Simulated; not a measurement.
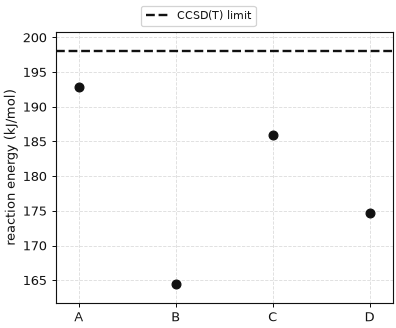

Electronic reaction energy of Ge₂H₅OF ([OH][GeH]([F])[GeH3]) → GeH₃OF ([OH][GeH2][F]) + GeH₂ ([GeH2]) [singlet] (SMILES in brackets) at several levels (functionals in def2-TZVPP unless a basis is named), isolated molecules at PBE0-D4 triple-zeta geometries, minima by their frequencies, no zero-point or thermal terms. The line is frozen-core CCSD(T) at the basis limit (MP2 extrapolated from triple and quadruple zeta, plus CCSD(T) less MP2 in a smaller set). The distance of HF/def2-SVP and SCS-MP2/def2-SVP to the limit includes basis error.

Question: The letters stand for B3LYP, CCSD/def2-limit, HF/def2-SVP and SCS-MP2/def2-SVP. Which is which?

Answer: A: CCSD/def2-limit (192.9 kJ/mol); B: HF/def2-SVP (164.4 kJ/mol); C: SCS-MP2/def2-SVP (185.9 kJ/mol); D: B3LYP (174.7 kJ/mol).

Known limits of this run: no scalar relativity up to krypton; outer-core shells are correlated without core-valence functions, which makes the correlated values less sure.
